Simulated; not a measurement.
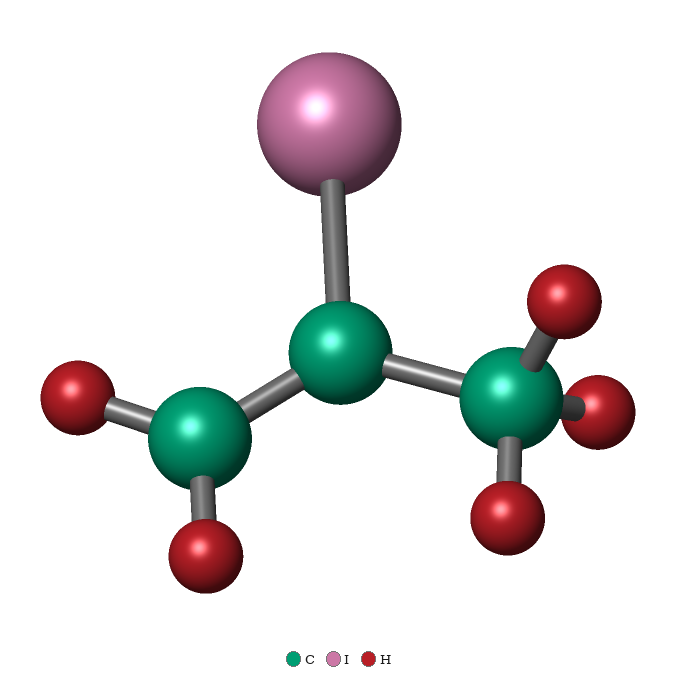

Simulated data, not a measurement (program: the program).

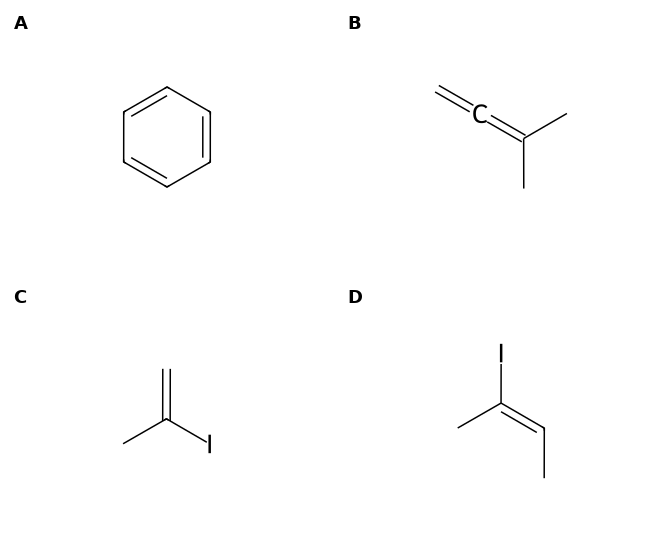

Which structural formula matches the 3D model?

C, `C=C(C)I`.

Time and hardware: 4 timed runs behind this (inputs of 9 to 13 atoms) took 1.4 to 40 s of wall time each, on 4 threads of Arm Neoverse V1 or virtual AMD Turin. The hosts were shared, so the times are rough. The program was a development build.
